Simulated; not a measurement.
# MgSnP2: how the settings move a single-point run, part 2 of 2

Aim: see which settings change the result for MgSnP2, by how much, and at what cost. The cell is built on a prototype (ordering on wurtzite) and needn't be the phase found in nature.

Reference level DFT, PBE, plane waves, PAW.

## (5) Changed: xc pbesol

Contents of input.yaml:

```yaml
crystal:
  lattice:
    - [4.1349787864, 0.0, 0.0]
    - [-2.0674893932, 3.5809966731, 0.0]
    - [0.0, 0.0, 6.7944948838]
  atoms:
    - { symbol: Mg, position: [0.3333333333, 0.6666666667, -0.0245512927] }
    - { symbol: Sn, position: [0.6666666667, 0.3333333333, 0.5252807293] }
    - { symbol: P, position: [0.3333333333, 0.6666666667, 0.3664756021] }
    - { symbol: P, position: [0.6666666667, 0.3333333333, 0.8827949614] }
kpoints:
  mp_grid: { grid: [6, 6, 4] }
hamiltonian:
  xc: pbesol
scf:
  occupations: { method: fermi_dirac, width: 0.02 }
  n_extra_bands: 5
output:
  forces: true
  stress: true
  eigenvalues: true
```

The run is started by

```
$ dft run input.yaml --threads 4 --pin off --max-ram 3686MiB --backend cpu --events-out ev --progress --plain --runs-dir out
```

Log:

```text
Warning: RAYON_NUM_THREADS=4 ignored (pool sized by the plan → 4); use --threads N
scf.n_extra_bands = 5 over 17 filled bands (N_el = 34.0): the run solves 22 bands
Engine: dft, aarch64-unknown-linux-gnu
Pseudopotentials: kind: paw
Pseudopotential: Mg, paw, valence charge 10, recommended cutoff 420 eV (normal), Mg.paw
Pseudopotential: Sn, paw, valence charge 14, recommended cutoff 420 eV (normal), Sn.paw
Pseudopotential: P, paw, valence charge 5, recommended cutoff 420 eV (normal), P.paw
Functional definition: PBEsol
  exchange = pbesol_x
  correlation = pbesol_c
Crystal: 4 atoms, lattice volume = 100.608 Å³
Basis set: ecut = 420 eV, 1967 PW (Γ), exchange–correlation on 60×60×96 points (8 copies of the dense FFT grid, shifted against one another)
Bands: 22, of which v1, the nominal top of the filled ones, is band 17 counted from 1 (16 counted from 0)
Symmetry: 6 space group operations
Space group: P3m1 (ITA 156), of the structure as read, at distance tolerance 4.7e-5 Å
k-points: 24 of 144 (time reversal used)
Non-local potential: Mg, projectors of the file, l = 0: 3, l = 1: 2, l = 2: 1
Non-local potential: Sn, projectors of the file, l = 0: 2, l = 1: 2, l = 2: 2, l = 3: 2
Non-local potential: P, projectors of the file, l = 0: 2, l = 1: 2, l = 2: 2
PAW form: soft (Blöchl's): semilocal exchange-correlation on the pseudo side does not see the compensation charge
PAW frozen core: Mg, regenerated for the run's functional, and the local potential with it (the file was generated under x = pbe(κ = 0.804, μ = 0.2195149727645171), c = pbe(β = 0.06672455060314922))
PAW frozen core: Sn, regenerated for the run's functional, and the local potential with it (the file was generated under x = pbe(κ = 0.804, μ = 0.2195149727645171), c = pbe(β = 0.06672455060314922))
PAW frozen core: P, regenerated for the run's functional, and the local potential with it (the file was generated under x = pbe(κ = 0.804, μ = 0.2195149727645171), c = pbe(β = 0.06672455060314922))
PAW one-centre angular grid: Mg, 110 points (default); XC on 64 Gauss nodes
PAW one-centre angular grid: Sn, 590 points (default); XC on 64 Gauss nodes
PAW one-centre angular grid: P, 110 points (default); XC on 64 Gauss nodes
Initial density: superposition of atomic densities (neutral atoms: chi_scale 0, normalization atom), corrected by the library's trained network
Initial wavefunctions: pseudopotential atomic-orbital guess
Functional: x = pbesol(κ = 0.804, μ = 0.12345679012345678), c = pbesol(β = 0.046)
SCF iter   1: F=—  HF=-9342.759193 eV  |F-HF|=—  |Δ(HF+E_count)|=         —  Δρ=3.54e-3  dr2=3.59e-2  ethr=1.77e-3  ⟨swp⟩=7.5  Hψ=3053  notcnv=0
preconditioner: auto → Resta (q_TF=auto, 2.277 Å⁻¹)  ε∞=4.4  [insulator: Δε(μ)=0.329 eV  Ē_g=8.079 eV  σ=0.020 eV  W_gap=0.54  n_scr=22 (ndim 8)  ℏωp=14.8 eV  f_vac=0.022  D(μ)=0.40/eV (n_scr^D=0)  ε∞_Penn≈4.4]
SCF iter   2: F=—  HF=-9342.748318 eV  |F-HF|=—  |Δ(HF+E_count)|=   1.09e-2  Δρ=1.69e-3  dr2=7.04e-3  ethr=1.06e-4  ⟨swp⟩=2.8  Hψ=964  notcnv=0  defer=21
SCF iter   3: F=—  HF=-9342.746135 eV  |F-HF|=—  |Δ(HF+E_count)|=   2.18e-3  Δρ=5.06e-4  dr2=6.60e-4  ethr=2.07e-5  ⟨swp⟩=2.8  Hψ=947  notcnv=0  defer=21
SCF iter   4: F=—  HF=-9342.745972 eV  |F-HF|=—  |Δ(HF+E_count)|=   1.63e-4  Δρ=1.82e-4  dr2=7.33e-5  ethr=1.94e-6  ⟨swp⟩=2.0  Hψ=814  notcnv=0  defer=21
SCF iter   5: F=—  HF=-9342.745983 eV  |F-HF|=—  |Δ(HF+E_count)|=   1.09e-5  Δρ=5.81e-5  dr2=6.11e-6  ethr=2.16e-7  ⟨swp⟩=2.9  Hψ=878  notcnv=0  defer=21
SCF iter   6: F=—  HF=-9342.745987 eV  |F-HF|=—  |Δ(HF+E_count)|=   3.79e-6  Δρ=1.94e-5  dr2=5.86e-7  ethr=1.80e-8  ⟨swp⟩=2.0  Hψ=681  notcnv=0  defer=21
SCF iter   7: F=-9342.745987 eV  HF=-9342.745987 eV  |F-HF|=2.29e-8  |Δ(HF+E_count)|=   3.68e-7  Δρ=4.87e-6  dr2=4.29e-8  ethr=2.94e-10  ⟨swp⟩=11.5  Hψ=2854  notcnv=0
SCF 1 converged in 7 iterations: F = -9342.745987 eV  dr2 = 4.29e-8
SCF converged after 7 iterations
Free energy (F): -9342.745987 eV
Harris-Foulkes:  -9342.745987 eV  (|F-HF|=2.29e-8)
Internal energy: -9342.745455 eV  (E = F + TS)
E sigma→0 (E₀):  -9342.745721 eV
Entropy (-TS):   -0.000533 eV (-0.133 meV/atom)
Fermi energy:    5.788468 eV
--- Per-component energies (eV) ---
  E_band       = -492.354431
  E_kinetic    = 401.661022
  E_local      = -3117.139697  (includes V_loc(G=0)·N_el)
  E_nonlocal   = 135.175915
  E_hartree    = 1371.043863
  E_xc         = -528.007125
  E_vxc        = -253.231629  (∫ρ·V_xc dr)
  E_paw        = -5457.391270  (= ΣΔE_a)
  E_vpaw       = -400.907610  (= ΣTr[D̂ρ^β])
  E_aug_tail   = 0.000003  (compensation charges beyond the density's cutoff)
  E_ewald      = -2148.524060
  E_core_change = 0.435894  (= ΣΔE_core)
  E_smearing   = -0.000533  (= −TS)
  E_closure    = -0.000000  (closes the sum)
  Σ components = -9342.745987   (vs F -9342.745987, Δ=0.00e0)
--- Forces (eV/Å), atoms counted from 1 ---
  atom   1  Mg     0.00000000    -0.00000000    -0.02230643
  atom   2  Sn     0.00000000     0.00000000    -0.02711164
  atom   3  P      0.00000000    -0.00000000    -0.03883024
  atom   4  P      0.00000000    -0.00000000     0.08820381
  max |Σ_I F_I| component: 4.45e-5 eV/Å
--- Stress (GPa, compression-positive) ---
       -0.462161       0.000000       0.000000
        0.000000      -0.462161       0.000000
        0.000000       0.000000      -0.428330
  P = ⅓ Tr σ = -0.4509 GPa (-4.509 kbar)
--- Band table (eV; the first three rows and the last of 24) ---
  k-point 0: bands = ["-68.5464", "-35.5190", "-35.4765", "-35.4765", "-15.9187", "-15.9187", "-15.9138", "-15.8492", "-15.8492", "-6.2096", "-3.7856", "-0.1956", "4.1369", "4.1369", "5.0400", "5.4390", "5.7842", "5.7842", "8.4796", "8.7119", "8.7119", "10.3145"]
  k-point 1: bands = ["-68.5464", "-35.5190", "-35.4765", "-35.4765", "-15.9187", "-15.9187", "-15.9137", "-15.8492", "-15.8492", "-6.1578", "-3.9876", "0.2996", "3.9184", "4.1734", "4.1734", "5.7136", "5.7136", "5.9614", "8.7129", "8.7129", "9.1536", "9.9777"]
  k-point 2: bands = ["-68.5464", "-35.5190", "-35.4765", "-35.4765", "-15.9187", "-15.9187", "-15.9136", "-15.8492", "-15.8492", "-6.1000", "-4.1752", "0.9650", "3.0005", "4.2129", "4.2129", "5.6406", "5.6406", "6.1473", "8.7177", "8.7177", "9.4864", "10.2953"]
  k-point 23: bands = ["-68.5464", "-35.5189", "-35.4776", "-35.4773", "-15.9221", "-15.9022", "-15.8971", "-15.8556", "-15.8550", "-4.2051", "-3.7338", "-1.4497", "1.5097", "2.1175", "3.5305", "3.7203", "4.6854", "7.3217", "8.7453", "9.1387", "10.4320", "10.6265"]
```

It took 1.4 s on 4 threads of an Arm CPU, shared host; peak memory 0.36 GiB.

After a change of functional the difference of the totals has no physical meaning; the pressure goes from 1.4 to -0.5 GPa and the largest force goes from 0.20 to 0.09 eV/Å. At this fixed cell a lower pressure means that this functional prefers a smaller volume than the reference.

## (6) Changed: xc r2scan

Contents of input.yaml:

```yaml
crystal:
  lattice:
    - [4.1349787864, 0.0, 0.0]
    - [-2.0674893932, 3.5809966731, 0.0]
    - [0.0, 0.0, 6.7944948838]
  atoms:
    - { symbol: Mg, position: [0.3333333333, 0.6666666667, -0.0245512927] }
    - { symbol: Sn, position: [0.6666666667, 0.3333333333, 0.5252807293] }
    - { symbol: P, position: [0.3333333333, 0.6666666667, 0.3664756021] }
    - { symbol: P, position: [0.6666666667, 0.3333333333, 0.8827949614] }
kpoints:
  mp_grid: { grid: [6, 6, 4] }
hamiltonian:
  xc: r2scan
scf:
  occupations: { method: fermi_dirac, width: 0.02 }
  n_extra_bands: 5
output:
  forces: true
  stress: true
  eigenvalues: true
```

The run is started by

```
$ dft run input.yaml --threads 4 --pin off --max-ram 3686MiB --backend cpu --events-out ev --progress --plain --runs-dir out
```

Log:

```text
Warning: RAYON_NUM_THREADS=4 ignored (pool sized by the plan → 4); use --threads N
scf.n_extra_bands = 5 over 17 filled bands (N_el = 34.0): the run solves 22 bands
Engine: dft, aarch64-unknown-linux-gnu
Pseudopotentials: kind: paw
Pseudopotential: Mg, paw, valence charge 10, recommended cutoff 500 eV (meta_gga), Mg.paw
Pseudopotential: Sn, paw, valence charge 14, recommended cutoff 500 eV (meta_gga), Sn.paw
Pseudopotential: P, paw, valence charge 5, recommended cutoff 500 eV (meta_gga), P.paw
Functional definition: r2SCAN
  parameter k0 = 0.174
  parameter k1 = 0.065
  parameter a1 = 4.9479
  exchange = r2scan_x(k0 = k0, k1 = k1, a1 = a1)
  correlation = r2scan_c
Crystal: 4 atoms, lattice volume = 100.608 Å³
Basis set: ecut = 500 eV, 2551 PW (Γ), exchange–correlation on 128×128×200 points (64 copies of the dense FFT grid, shifted against one another)
Bands: 22, of which v1, the nominal top of the filled ones, is band 17 counted from 1 (16 counted from 0)
Symmetry: 6 space group operations
Space group: P3m1 (ITA 156), of the structure as read, at distance tolerance 4.7e-5 Å
k-points: 24 of 144 (time reversal used)
Non-local potential: Mg, projectors of the file, l = 0: 3, l = 1: 2, l = 2: 1
Non-local potential: Sn, projectors of the file, l = 0: 2, l = 1: 2, l = 2: 2, l = 3: 2
Non-local potential: P, projectors of the file, l = 0: 2, l = 1: 2, l = 2: 2
PAW form: soft (Blöchl's): semilocal exchange-correlation on the pseudo side does not see the compensation charge
PAW frozen core: Mg, regenerated for the run's functional (the file was generated under x = pbe(κ = 0.804, μ = 0.2195149727645171), c = pbe(β = 0.06672455060314922))
PAW frozen core: Sn, regenerated for the run's functional (the file was generated under x = pbe(κ = 0.804, μ = 0.2195149727645171), c = pbe(β = 0.06672455060314922))
PAW frozen core: P, regenerated for the run's functional (the file was generated under x = pbe(κ = 0.804, μ = 0.2195149727645171), c = pbe(β = 0.06672455060314922))
PAW one-centre angular grid: Mg, 302 points (default); XC on 224 Gauss nodes
PAW one-centre angular grid: Sn, 590 points (default); XC on 249 of its mesh's 2787 points in the sphere
PAW one-centre angular grid: P, 302 points (default); XC on 160 Gauss nodes
Initial density: superposition of atomic densities (neutral atoms: chi_scale 0, normalization atom), corrected by the library's trained network
Initial wavefunctions: pseudopotential atomic-orbital guess
Functional: x = r2scan, c = r2scan; τ floored in thin density (d = 2e-4 eV/Å³)
SCF iter   1: F=—  HF=-9484.678137 eV  |F-HF|=—  |Δ(HF+E_count)|=         —  Δρ=6.02e-3  dr2=6.58e-2  dr2_τ=1.34e-2  ethr=1.77e-3  ⟨swp⟩=7.3  Hψ=3003  notcnv=0
preconditioner: auto → Resta (q_TF=auto, 2.277 Å⁻¹)  ε∞=3.9  [insulator: Δε(μ)=0.220 eV  Ē_g=8.691 eV  σ=0.020 eV  W_gap=0.99  n_scr=22 (ndim 8)  ℏωp=14.8 eV  f_vac=0.022  D(μ)=0.01/eV (n_scr^D=0)  ε∞_Penn≈3.9]
SCF iter   2: F=—  HF=-9484.701428 eV  |F-HF|=—  |Δ(HF+E_count)|=   2.33e-2  Δρ=3.03e-3  dr2=1.45e-2  dr2_τ=1.45e-4  ethr=1.93e-4  ⟨swp⟩=3.7  Hψ=1231  notcnv=0  defer=23
SCF iter   3: F=—  HF=-9484.699249 eV  |F-HF|=—  |Δ(HF+E_count)|=   2.18e-3  Δρ=7.57e-4  dr2=6.73e-4  dr2_τ=1.08e-5  ethr=4.27e-5  ⟨swp⟩=3.2  Hψ=810  notcnv=0  defer=23
SCF iter   4: F=—  HF=-9484.699403 eV  |F-HF|=—  |Δ(HF+E_count)|=   1.54e-4  Δρ=2.41e-4  dr2=1.58e-4  dr2_τ=4.18e-6  ethr=1.98e-6  ⟨swp⟩=2.2  Hψ=847  notcnv=0  defer=23
SCF iter   5: F=—  HF=-9484.699387 eV  |F-HF|=—  |Δ(HF+E_count)|=   1.59e-5  Δρ=7.72e-5  dr2=1.06e-5  dr2_τ=1.55e-7  ethr=4.64e-7  ⟨swp⟩=2.5  Hψ=787  notcnv=0  defer=23
SCF iter   6: F=—  HF=-9484.699388 eV  |F-HF|=—  |Δ(HF+E_count)|=   8.67e-7  Δρ=1.88e-5  dr2=3.73e-7  dr2_τ=1.05e-8  ethr=3.12e-8  ⟨swp⟩=2.0  Hψ=745  notcnv=0  defer=23
SCF iter   7: F=-9484.699388 eV  HF=-9484.699388 eV  |F-HF|=1.62e-8  |Δ(HF+E_count)|=   2.35e-7  Δρ=6.49e-6  dr2=6.54e-8  dr2_τ=2.63e-9  ethr=2.94e-10  ⟨swp⟩=11.8  Hψ=2802  notcnv=0
SCF 1 converged in 7 iterations: F = -9484.699388 eV  dr2 = 6.54e-8
SCF converged after 7 iterations
Free energy (F): -9484.699388 eV
Harris-Foulkes:  -9484.699388 eV  (|F-HF|=1.62e-8)
Internal energy: -9484.698775 eV  (E = F + TS)
E sigma→0 (E₀):  -9484.699082 eV
Entropy (-TS):   -0.000613 eV (-0.153 meV/atom)
Fermi energy:    5.709600 eV
--- Per-component energies (eV) ---
  E_band       = -519.654156
  E_kinetic    = 400.684127
  E_local      = -3115.220873  (includes V_loc(G=0)·N_el)
  E_nonlocal   = 131.012455
  E_hartree    = 1374.345976
  E_xc         = -516.948604
  E_vxc        = -271.627142  (∫ρ·V_xc dr)
  E_paw        = -5610.575223  (= ΣΔE_a)
  E_vpaw       = -427.987535  (= ΣTr[D̂ρ^β])
  E_aug_tail   = -0.000001  (compensation charges beyond the density's cutoff)
  E_vtau       = 14.796832  (kinetic-family band-sum trace: ∫τ·v_τ [+ j·A + Jᵃ·Aᵃ] dr)
  E_ewald      = -2148.524060
  E_core_change = 0.527427  (= ΣΔE_core)
  E_smearing   = -0.000613  (= −TS)
  E_closure    = 0.000000  (closes the sum)
  Σ components = -9484.699388   (vs F -9484.699388, Δ=0.00e0)
--- Forces (eV/Å), atoms counted from 1 ---
  atom   1  Mg    -0.00000000    -0.00000000     0.00117114
  atom   2  Sn     0.00000000     0.00000000     0.00242963
  atom   3  P     -0.00000000    -0.00000000    -0.00087812
  atom   4  P      0.00000000    -0.00000000    -0.00262728
  max |Σ_I F_I| component: 9.54e-5 eV/Å
--- Stress (GPa, compression-positive) ---
        0.004003       0.000000       0.000000
        0.000000       0.004003       0.000000
        0.000000       0.000000      -0.005581
  P = ⅓ Tr σ = 0.0008 GPa (0.008 kbar)
--- Band table (eV; the first three rows and the last of 24) ---
  k-point 0: bands = ["-71.8082", "-36.9444", "-36.8949", "-36.8949", "-16.7855", "-16.7855", "-16.7739", "-16.7053", "-16.7053", "-6.7853", "-4.2706", "-0.3697", "3.9849", "3.9849", "4.9799", "5.6914", "5.6950", "5.6950", "8.9385", "8.9385", "9.0192", "10.7546"]
  k-point 1: bands = ["-71.8082", "-36.9444", "-36.8949", "-36.8949", "-16.7855", "-16.7855", "-16.7738", "-16.7053", "-16.7053", "-6.7325", "-4.4717", "0.1428", "3.8765", "4.0222", "4.0222", "5.6238", "5.6238", "6.1959", "8.9375", "8.9375", "9.7169", "10.4104"]
  k-point 2: bands = ["-71.8082", "-36.9444", "-36.8949", "-36.8949", "-16.7855", "-16.7855", "-16.7737", "-16.7053", "-16.7053", "-6.6738", "-4.6599", "0.8434", "2.9074", "4.0625", "4.0625", "5.5501", "5.5501", "6.4034", "8.9400", "8.9400", "10.0560", "10.7341"]
  k-point 23: bands = ["-71.8082", "-36.9443", "-36.8961", "-36.8958", "-16.7901", "-16.7670", "-16.7559", "-16.7122", "-16.7116", "-4.7415", "-4.1879", "-1.6994", "1.3127", "2.0002", "3.4395", "3.5846", "4.5729", "7.6020", "9.1808", "9.4139", "10.8199", "11.0319"]
```

Run time: 3.7 s. Hardware: 4 threads of an Arm CPU, shared host; peak memory 0.55 GiB.

After a change of functional the difference of the totals has no physical meaning; the pressure goes from 1.4 to 0.0 GPa and the largest force goes from 0.20 to 0.00 eV/Å. At this fixed cell a lower pressure means that this functional prefers a smaller volume than the reference. Cost: 3.7 s against 1.4 s.

## (7) Comparison

This closing draws on all 2 parts.

| run | ending | energy change | pressure (GPa) | gap (eV) | force (eV/Å) | cycles | time |
| --- | --- | --- | --- | --- | --- | --- | --- |
| reference | converged | 0 | 1.4 | 0.00 | 0.20 | 7 | 1.4 s |
| 1: accuracy high | converged | 0.0 meV/atom | 1.4 | 0.00 | 0.20 | 10 | 1.8 s |
| 2: ecutwfc 600 | converged | -0.6 meV/atom | 1.4 | 0.00 | 0.20 | 7 | 2 s |
| 3: xc pbesol | converged | not comparable | -0.5 | 0.00 | 0.09 | 7 | 1.4 s |
| 4: xc r2scan | converged | not comparable | 0.0 | 0.00 | 0.00 | 7 | 3.7 s |

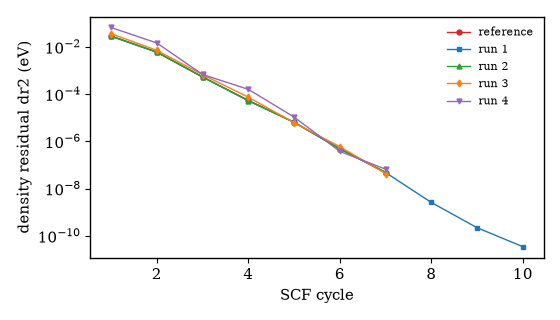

Residual by cycle in the longest SCF loop of each run; runs are numbered as in the table.

Of the converged runs whose energies compare with the reference's, «ecutwfc 600» moves the energy most (-0.6 meV/atom) and «accuracy high» least (0.0 meV/atom). The pressure spans -0.5 to 1.4 GPa over the reference and the converged variants. Of the variants the dearest is «xc r2scan» (3.7 s), the cheapest «xc pbesol» (1.4 s), on a shared host.
